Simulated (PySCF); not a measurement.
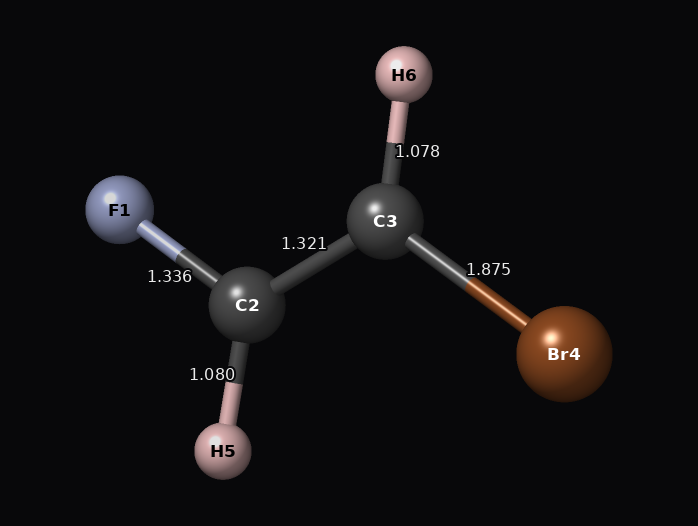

The numbers beside the sticks are distances in Å. Sticks don't show bond order. The geometry was computed by an optimisation with GFN2-xTB. No frequency run is at hand to confirm it as a minimum.

**Which of the marked bonds are single, double, triple or aromatic?**

F1–C2 single; C2–C3 double; C2–H5 single; C3–Br4 single; C3–H6 single.

**Give the structure as SMILES.**

F/C=C/Br

The TDDFT CAM-B3LYP/def2-SVPD run behind this (6 atoms in its input) took 9.6 s (wall time) on one thread (processor not recorded).
